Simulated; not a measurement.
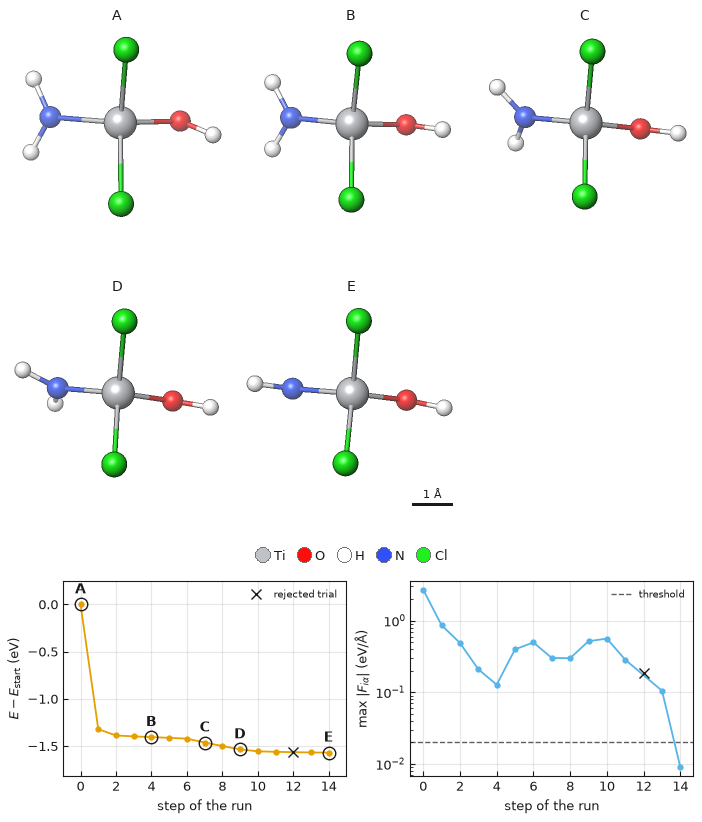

Frames of a relaxation of TiNH$_{3}$OCl$_{2}$, marked on the history of the run. The picture is a ball-and-stick view, seen at a tilt.

The run prepares the start of a later molecular dynamics calculation, from a guessed geometry.

Theory: RKS PBE0-D4/def2-SVP.

Input
```yaml
crystal:
  periodic: [false, false, false]
  atoms:
    - { symbol: Ti, position_ang: [0.0, 0.0, 0.0] }
    - { symbol: O, position_ang: [0.0, 0.0, 1.92] }
    - { symbol: H, position_ang: [-0.9095, -0.2814, 2.2571] }
    - { symbol: "N", position_ang: [1.9426, 0.0, -0.686] }
    - { symbol: H, position_ang: [2.4408, -0.918, -0.8667] }
    - { symbol: H, position_ang: [2.4438, 0.918, -0.8582] }
    - { symbol: Cl, position_ang: [-1.1163, 1.9339, -0.7892] }
    - { symbol: Cl, position_ang: [-1.1163, -1.9339, -0.7892] }
basis:
  gaussian: { orbitals: def2-SVP }
hamiltonian:
  xc: pbe0
  dispersion: d4
relax:
  f_tol: 0.02
  max_steps: 40
```

Run as
```bash
dft run input.yaml --threads 2 --pin off --max-ram 3072MiB --backend cpu --events-out ev --progress --plain --runs-dir out
```

What happens along the run?

The atom that moves furthest after the best rigid fit is H5 (1.22 Å). By element the largest moves are H 1.22 Å, Cl 0.41 Å, O 0.33 Å, N 0.22 Å, Ti 0.07 Å. Some distances before and after: Ti1–N4 2.060 → 1.832 Å, Ti1–O2 1.920 → 1.741 Å, Ti1–Cl8 2.368 → 2.205 Å, Ti1–Cl7 2.368 → 2.206 Å. Bond angles that change, for instance: Ti1–O2–H3 109.5° → 145.0°, H5–N4–H6 120.0° → 111.4°, Ti1–N4–H5 120.0° → 124.7°. Among other motions, groups turn about Ti1–N4 by about 90°. Over 13 accepted moves (14 points after the start) the energy falls by 1.568 eV. The largest force component goes from 2.7 to 0.0089 eV/Å. The line search rejected the trial step at point 12 of the run, counted from 0. The run took 59 s on 2 threads of Arm Neoverse V2 (shared host), peak memory 0.27 GiB. From step 0 to 4: O2 moves most (0.24 Å), energy −1.404 eV. From step 4 to 7: H5 moves most (0.41 Å), energy −0.058 eV. From step 7 to 9: H atoms move most (0.37 Å), energy −0.073 eV. From step 9 to 14: H atoms move most (0.33 Å), energy −0.034 eV.

| step | E − E(0), eV | largest force component, eV/Å | note |
| --- | --- | --- | --- |
| 0 | 0.0000 | 2.7069 |  |
| 1 | -1.3197 | 0.8647 |  |
| 2 | -1.3866 | 0.4895 |  |
| 3 | -1.3958 | 0.2099 |  |
| 4 | -1.4038 | 0.1277 |  |
| 5 | -1.4114 | 0.3975 |  |
| 6 | -1.4202 | 0.4962 |  |
| 7 | -1.4614 | 0.3017 |  |
| 8 | -1.4983 | 0.2992 |  |
| 9 | -1.5340 | 0.5167 |  |
| 10 | -1.5541 | 0.5612 |  |
| 11 | -1.5595 | 0.2846 |  |
| 12 | -1.5576 | 0.1889 | rejected |
| 13 | -1.5665 | 0.1052 |  |
| 14 | -1.5680 | 0.0089 |  |
